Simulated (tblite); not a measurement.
Molecular dynamics of C₃H₉As

The run: molecular dynamics of C₃H₉As (trimethylarsine). Method and program: GFN2-xTB Langevin dynamics, gas phase (tblite 0.8.0).

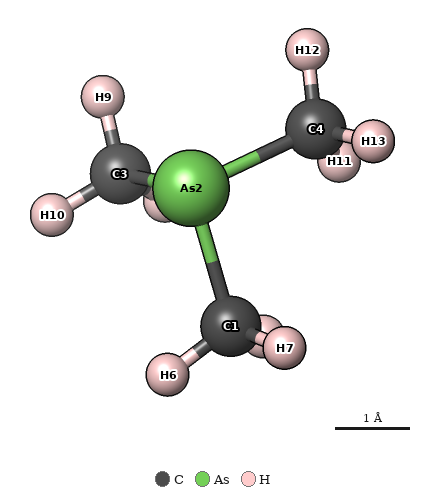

The structure as given in the input (ball-and-stick view, seen at a tilt; atoms are numbered from 1 in the order of the input).

**Input**
```
{"job": {"kind": "md", "xc": "GFN2-xTB", "basis": "xTB", "temperature": 300, "steps": 2000, "every": 50}, "charge": 0, "multiplicity": 1}
C     -0.422206     1.618592     0.391158
As    -0.210283    -0.212410     1.099820
C      1.593809    -0.527645     0.360460
C     -1.204436    -1.123404    -0.343173
H     -0.163395     1.655877    -0.665914
H      0.221478     2.309738     0.933409
H     -1.451671     1.953097     0.510917
H      1.632931    -0.254037    -0.692873
H      1.864585    -1.577945     0.459450
H      2.331472     0.062590     0.902410
H     -0.862168    -0.786031    -1.320347
H     -1.064417    -2.201388    -0.276580
H     -2.270087    -0.916549    -0.255057
```

The first line tells a small driver script what to run in tblite; the rest is the geometry in Å.

Launched with:
```bash
OMP_NUM_THREADS=1 python <driver script> task.json out
```

**The program's output**
```
t/fs     T/K      E/eV
    0.0   250.0   -363.52823
   25.0   222.8   -363.35586
   50.0   216.1   -363.14999
   75.0   192.3   -363.21166
  100.0   156.8   -363.14313
  125.0   240.5   -363.15654
  150.0   294.6   -363.17371
  175.0   277.1   -363.27724
  200.0   220.3   -363.24983
  225.0   199.0   -363.16920
  250.0   211.0   -363.17916
  275.0   229.2   -363.24663
  300.0   341.0   -363.35415
  325.0   256.1   -363.16884
  350.0   232.1   -363.09250
  375.0   270.6   -363.17871
  400.0   239.5   -363.08079
  425.0   334.6   -363.21966
  450.0   316.1   -363.23450
  475.0   314.6   -363.21869
  500.0   290.6   -363.32881
  525.0   257.8   -363.21096
  550.0   250.6   -363.12236
  575.0   192.5   -363.10085
  600.0   213.3   -363.00841
  625.0   257.4   -363.08715
  650.0   414.4   -363.15106
  675.0   248.2   -362.98435
  700.0   316.8   -363.01602
  725.0   241.4   -362.93063
  750.0   278.1   -363.12232
  775.0   344.8   -363.15375
  800.0   333.9   -363.01863
  825.0   296.9   -363.11901
  850.0   327.5   -363.12267
  875.0   367.8   -363.13161
  900.0   203.3   -362.92980
  925.0   380.5   -363.11170
  950.0   272.1   -363.00507
  975.0   322.0   -363.00493
 1000.0   234.2   -362.96267
```

**Trajectory as extended XYZ (Å, eV, eV/Å), 8 of the 41 frames kept, from step=0 to step=40**
```
13
Properties=species:S:1:pos:R:3:forces:R:3 step=0 time_fs=0.0 energy=-363.52823 temperature=250.0
C    -0.4222    1.6186    0.3912    0.0011  -0.0047   0.0021
As   -0.2103   -0.2124    1.0998    0.0024  -0.0016  -0.0084
C     1.5938   -0.5276    0.3605   -0.0055   0.0019   0.0024
C    -1.2044   -1.1234   -0.3432    0.0037   0.0034   0.0050
H    -0.1634    1.6559   -0.6659    0.0006   0.0009  -0.0007
H     0.2215    2.3097    0.9334    0.0015   0.0029   0.0005
H    -1.4517    1.9531    0.5109   -0.0028   0.0008   0.0010
H     1.6329   -0.2540   -0.6929   -0.0002  -0.0019   0.0007
H     1.8646   -1.5779    0.4594   -0.0008   0.0007  -0.0004
H     2.3315    0.0626    0.9024    0.0015  -0.0003  -0.0001
H    -0.8622   -0.7860   -1.3203   -0.0014  -0.0009  -0.0003
H    -1.0644   -2.2014   -0.2766    0.0014  -0.0016   0.0006
H    -2.2701   -0.9165   -0.2551   -0.0016   0.0003  -0.0023
13
Properties=species:S:1:pos:R:3:forces:R:3 step=6 time_fs=150.0 energy=-363.17371 temperature=294.6
C    -0.1602    1.7573    0.4998   -1.9180  -0.0686  -0.0547
As   -0.2023   -0.1547    1.1861    0.4432   1.0715   0.2063
C     1.2252   -0.6657   -0.0279   -1.0594  -2.0909  -0.0183
C    -1.6132   -0.9309    0.1152   -1.3834  -0.3090  -0.3471
H    -0.1096    1.8113   -0.6006    0.3714  -0.0894   0.5378
H     0.5858    2.3100    1.0177    1.1050   0.1358  -0.0237
H    -1.0682    2.3479    0.7770    0.1485  -0.7347  -0.1617
H     0.8095   -0.6238   -1.0145   -0.2300  -0.0605  -0.6888
H     1.5346   -1.7188    0.1453    0.0197   0.6027  -0.0302
H     2.0352   -0.0307   -0.0186    1.8257   1.1929   0.3442
H    -1.6882   -0.5624   -0.9385    0.1606  -0.2653   0.8367
H    -1.5569   -2.0486    0.1061    0.0634   0.8724  -0.0243
H    -2.5650   -0.6701    0.6436    0.4533  -0.2571  -0.5762
13
Properties=species:S:1:pos:R:3:forces:R:3 step=11 time_fs=275.0 energy=-363.24663 temperature=229.2
C    -0.4166    1.7158    0.3178   -0.4056   0.0122   0.5946
As   -0.3139   -0.0425    1.2689   -0.1857   0.0532  -0.4314
C     0.7737   -0.8172   -0.1658    0.2221  -0.5166  -1.2720
C    -2.0404   -0.7395    0.5464    0.5756  -1.5519   1.4158
H    -0.7633    1.4954   -0.6669   -0.2589  -0.1601  -0.7837
H     0.5768    2.1657    0.2025   -0.4267   0.1395   0.4447
H    -1.1934    2.3769    0.7626    0.9118  -0.1682  -0.0473
H     0.4689   -0.4191   -1.1729    0.0496  -0.3327   0.8689
H     0.7213   -1.9291   -0.2396   -0.0188   0.7506   0.2617
H     1.8256   -0.5455   -0.0677    0.0045  -0.0719   0.1880
H    -2.0302   -0.7042   -0.4927    0.0229   0.4620  -1.8112
H    -2.2046   -1.8476    0.7506    0.1438   1.3278   0.3406
H    -2.8271   -0.1362    0.9442   -0.6348   0.0562   0.2311
13
Properties=species:S:1:pos:R:3:forces:R:3 step=17 time_fs=425.0 energy=-363.21966 temperature=334.6
C    -0.5537    1.7139    0.4386   -1.2062  -0.0709   0.4601
As   -0.4165   -0.0067    1.3418   -0.2656  -0.3288   0.3904
C     0.5850   -0.9097   -0.0519    1.5371  -0.4906  -0.1342
C    -2.1559   -0.6798    0.7171   -0.4112   0.1924   1.2389
H    -1.1233    1.7009   -0.4942    0.2963   0.0164   0.1476
H     0.4001    2.1115    0.3623    2.1048   0.3956  -0.9951
H    -0.9527    2.4566    1.1122   -1.0113   0.1235   0.3229
H     0.2913   -0.4826   -0.9967   -0.0119  -0.0800  -0.4113
H     0.4393   -1.9862   -0.0505   -0.5226  -0.0979  -0.0411
H     1.7011   -0.8581    0.0289   -0.7397   0.5039   0.0745
H    -2.3196   -0.5556   -0.3194    0.1158  -0.0049  -1.1267
H    -2.3528   -1.7006    1.0126    0.2160  -0.3899  -0.0673
H    -2.9376   -0.1072    1.2137   -0.1015   0.2312   0.1414
13
Properties=species:S:1:pos:R:3:forces:R:3 step=23 time_fs=575.0 energy=-363.10085 temperature=192.5
C    -0.2943    1.6624    0.3068   -0.8515   1.2912   0.3804
As   -0.1752   -0.0845    1.2792   -0.8413   0.0288  -0.7890
C     0.9384   -1.0611   -0.0763   -0.3706   0.7144  -0.2562
C    -2.0263   -0.6507    0.6488   -0.5914   1.2933  -0.5558
H    -0.2830    1.6887   -0.7859    0.1969  -0.5844   0.1309
H     0.4411    2.4048    0.6440    0.2304  -0.4393  -0.0071
H    -1.2627    2.1847    0.5687    0.6367  -0.7976  -0.0172
H     0.4450   -1.1186   -1.0733    0.4666   0.2587   0.6709
H     1.2667   -2.0474    0.1972   -0.2039  -0.4275   0.3286
H     1.8447   -0.4483   -0.0780   -0.0773  -0.0436  -0.5300
H    -2.1343   -0.2291   -0.4101    0.0044  -0.4530   1.3562
H    -2.1003   -1.7308    0.5491   -0.1574   0.0859   0.3510
H    -2.8864   -0.2019    1.3002    1.5585  -0.9267  -1.0627
13
Properties=species:S:1:pos:R:3:forces:R:3 step=29 time_fs=725.0 energy=-362.93063 temperature=241.4
C    -0.2162    1.6414    0.0026   -0.5757   1.1864  -1.1681
As   -0.1464    0.0457    1.0978    1.1111   0.7633   0.3836
C     0.6844   -1.0364   -0.2878    1.3449  -0.7726   1.7170
C    -1.9591   -0.5860    1.1682   -0.1654  -0.2954   2.0987
H    -0.9835    1.7649   -0.8236    0.9399  -0.7330   0.5909
H     0.7817    1.9271   -0.3516   -0.1260  -0.5268  -0.3713
H    -0.4352    2.4846    0.6213   -0.4382   0.6307   0.8962
H     0.2750   -0.9183   -1.2199   -1.0193   0.4835  -2.1873
H     0.5912   -2.0854   -0.0267    0.1095  -0.2944   0.1091
H     1.7695   -0.8060   -0.3343   -0.5438  -0.0651   0.0538
H    -2.2415   -1.2651    0.4185   -0.2584  -0.9113  -0.8881
H    -1.9157   -1.1050    2.1762   -0.3921  -0.0971  -0.9955
H    -2.7622    0.1174    1.3169    0.0134   0.6316  -0.2389
13
Properties=species:S:1:pos:R:3:forces:R:3 step=34 time_fs=850.0 energy=-363.12267 temperature=327.5
C    -0.0238    1.2781   -0.3212    1.4386   0.9065  -0.7895
As   -0.2893    0.1036    1.1827    0.7102   0.5558   0.8707
C     0.5184   -1.4397    0.3230   -0.7837   0.6808  -0.9151
C    -2.1759   -0.3053    1.0579    0.7050  -2.1578  -0.0959
H    -0.2959    0.8234   -1.2789   -0.0920   0.1398   0.1714
H     1.0847    1.5385   -0.3825   -1.0310  -0.5100   0.0371
H    -0.4780    2.2595   -0.2177   -0.4183  -0.0624  -0.0098
H    -0.0793   -1.9294   -0.4072   -1.1610  -0.3452  -0.5548
H     0.7440   -2.1421    1.0417    0.6701  -1.5906   1.6026
H     1.3834   -1.2130   -0.2414    1.2298   0.6404  -0.1536
H    -2.4982   -0.5616    0.0730   -0.2029   0.1130  -0.8642
H    -2.2945   -1.2508    1.6261   -0.1287   0.4258   0.0409
H    -2.7912    0.4216    1.4761   -0.9362   1.2039   0.6600
13
Properties=species:S:1:pos:R:3:forces:R:3 step=40 time_fs=1000.0 energy=-362.96267 temperature=234.2
C    -0.3748    0.7849   -0.6186   -1.0786   0.8832   0.5873
As   -0.4933    0.0106    1.1981    0.4297   0.0477  -0.6540
C     0.5671   -1.7139    0.7311   -1.2136   1.2345   1.3181
C    -2.3970   -0.4885    0.9957   -0.6744  -0.4548  -0.3333
H    -1.1078    0.3593   -1.2943   -0.1378  -0.1595   0.0086
H     0.5809    0.6493   -1.0414    1.0846   0.0984  -0.3926
H    -0.6173    1.8662   -0.5135    0.3093  -0.5479  -0.2835
H    -0.0730   -2.1923   -0.0296    0.8601  -0.2783   0.5993
H     0.6522   -2.1751    1.7586   -0.0608  -0.2383  -1.5286
H     1.5482   -1.3592    0.4001   -0.3716  -0.4194  -0.0975
H    -2.5211   -1.3840    0.3090    0.0005   0.9323   0.9721
H    -2.7183   -0.6774    2.0179   -0.1994  -0.7295  -0.0165
H    -3.1235    0.3049    0.6837    1.0519  -0.3683  -0.1793
```

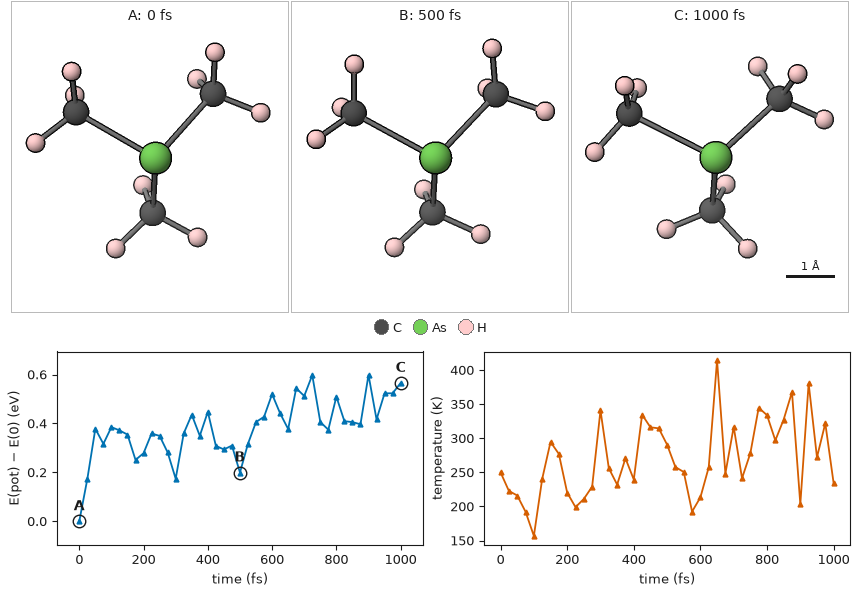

Frames of the molecular dynamics (ball-and-stick, seen at a tilt) above the curves, on which the letters mark them. The trajectory kept here has 41 frames over 1000 fs. The temperature starts at 250 K, ranges from 157 to 414 K and averages 288 K over the second half. The potential energy ends 0.566 eV above its first value. After an unweighted best fit of the last frame on the first, the root-mean-square displacement is 0.33 Å.

**Summary**

| quantity | value |
| --- | --- |
| outcome | finished |
| mean temperature over the second half | 288 K |
| trajectory | 41 frames kept, 1000 fs |
| hardware | 1 CPU thread, shared host |
| wall time | 18 s |
| peak memory | 0.18 GiB |

Hardware: one thread of Intel Xeon at 2.5 GHz. The machine was shared with other jobs.
